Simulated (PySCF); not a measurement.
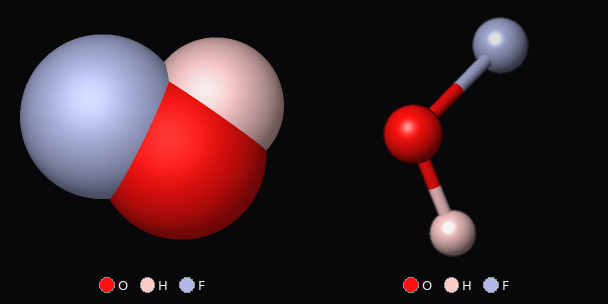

Both panels show the same species.

What is the molecular formula?

FHO, 3 atoms: 1 fluorine, 1 hydrogen and 1 oxygen.

Give a SMILES string for it.

OF

The parts below concern this one geometry. Atoms keep their numbers from picture to picture. The geometry was computed by an optimisation with PBE0/def2-TZVP.

## Symmetry

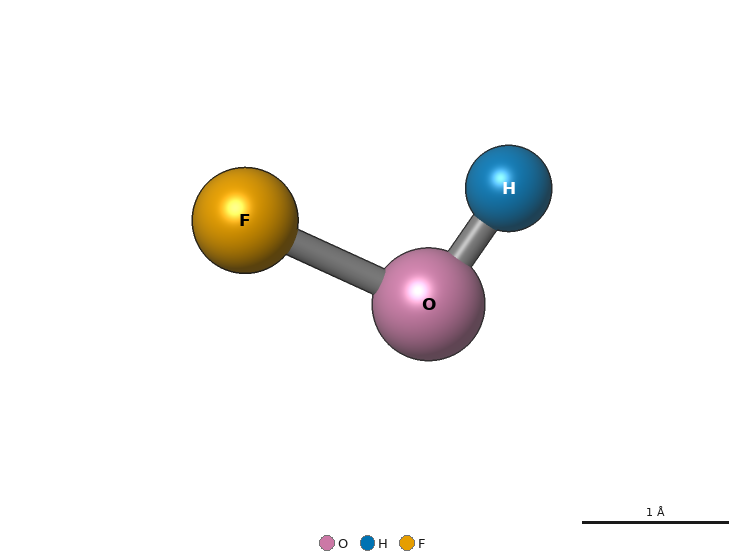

Distant atoms are faded towards the background colour. Masses are those of the most abundant isotopes; constants are for the rigid equilibrium geometry.

Classify the rotor and give the rotational constants (MHz).

An asymmetric top (Cs): A = 591553, B = 28011, C = 26744 MHz. Ray's parameter κ is −1.00, close to the prolate limit.

## Dipole moment

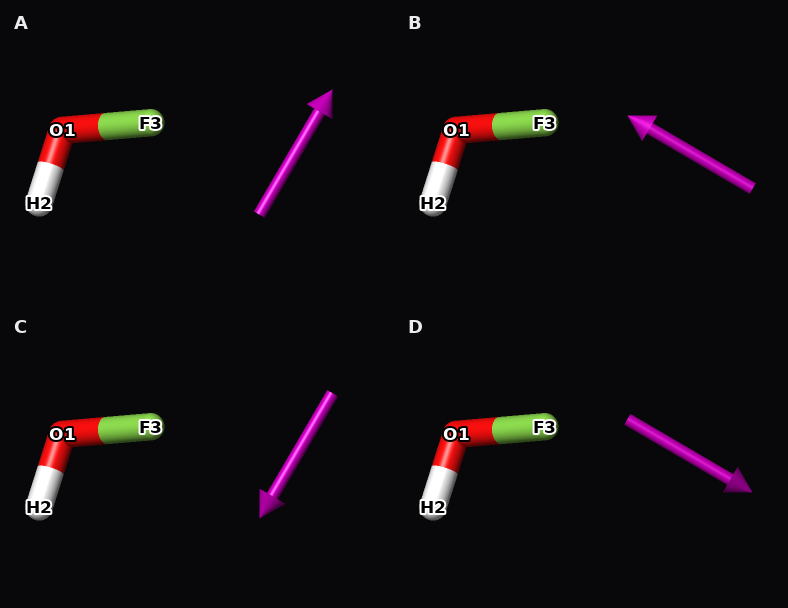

The same molecule four times, each with an arrow. Method: RKS-based PBE0, O def2-TZVP, H def2-TZVP, F def2-TZVP; non-relativistic; density fitting (PySCF 2.14.0).

Which arrow points along the dipole moment, from the negative to the positive end?

C. The dipole moment is 2.01 D; it points from the side of F3 to the side of H2 (the outermost atoms at the two ends).

## Charges

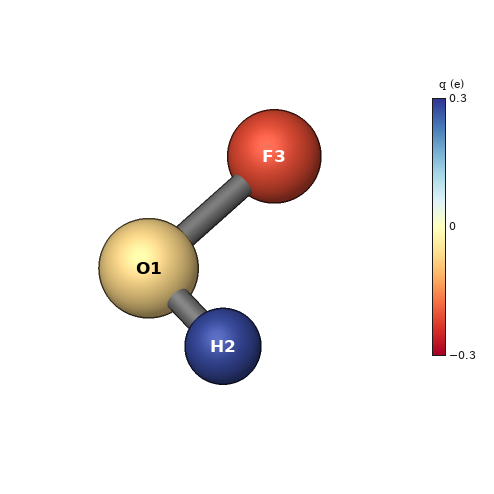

Atoms are coloured by their atomic polar tensor charges. Method: RKS-based PBE0, O def2-TZVP, H def2-TZVP, F def2-TZVP; non-relativistic; density fitting (PySCF 2.14.0).

List the atomic polar tensor charges.

```
atom  value (e)
  O1      −0.07
  H2       0.28
  F3      −0.21
```

## Vibrations

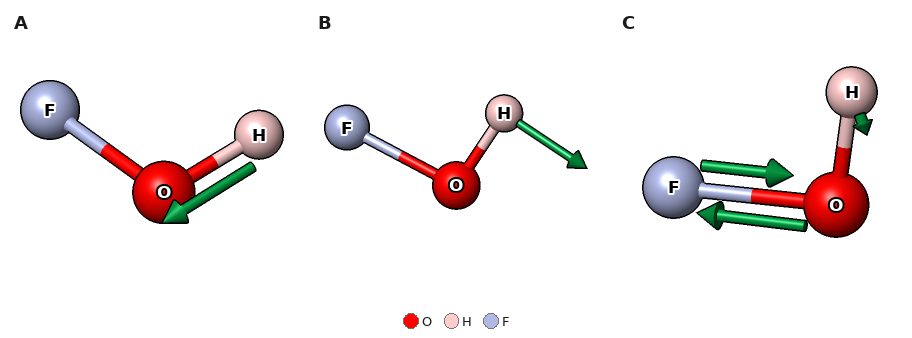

3 normal modes of one molecule or complex, as arrows. Harmonic vibrations computed with RKS-based PBE0, O def2-TZVP, H def2-TZVP, F def2-TZVP; non-relativistic; density fitting (PySCF 2.14.0) at a stationary point of the same level.

Match the panels to the wavenumbers 1037 cm⁻¹, 1434 cm⁻¹, 3775 cm⁻¹.

A: 3775 cm⁻¹, O–H stretching
B: 1434 cm⁻¹, F–O–H bending
C: 1037 cm⁻¹, F–O stretching

## Bond orders

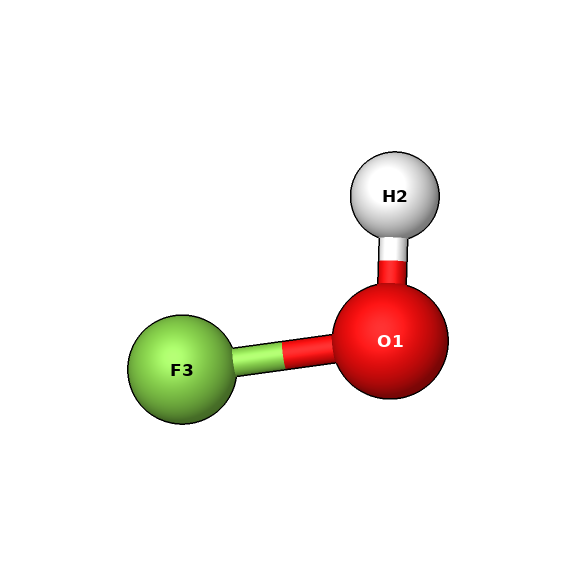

Every bond is drawn as one stick. Method: PBE0/def2-TZVP (PySCF 2.14.0).

List the Mayer bond orders of O1–H2, O1–F3.

```tsv
bond	Mayer order	length (Å)
O1–H2	0.89	0.969
O1–F3	0.90	1.406
```

Timing: the PySCF run behind this (3 atoms in its input) took 9.9 s on 2 threads of Arm Neoverse V2. The host was shared with other jobs, which can slow a run.
